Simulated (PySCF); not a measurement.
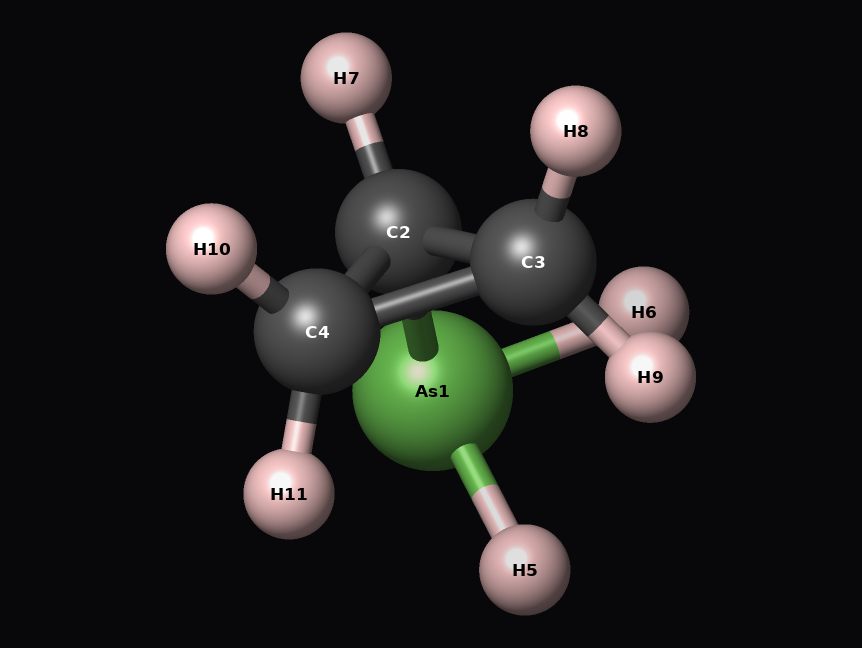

The geometry was computed by an optimisation with GFN2-xTB. No frequency run is at hand to confirm it as a minimum. Method: delta-SCF UKS SCAN, pcX-2 on the ionised atom, pcseg-1 elsewhere, spin-free X2C (PySCF 2.14.0).

Give the core-electron binding energies (to vacuum) of C2 1s, C3 1s.

```tsv
atom	level	binding energy (eV)
C2	1s	290.5
C3	1s	290.6
```

The geometry is semi-empirical. Around As such bond lengths and angles can be off by a tenth of an ångström or more and by several degrees, and values that hang on the shape move with them.

Timing: the PySCF run behind this (11 atoms in its input) needed 28 s of wall time on one thread of Arm Neoverse N1, with a peak memory of 0.47 GiB. The host was shared, so the time is rough.
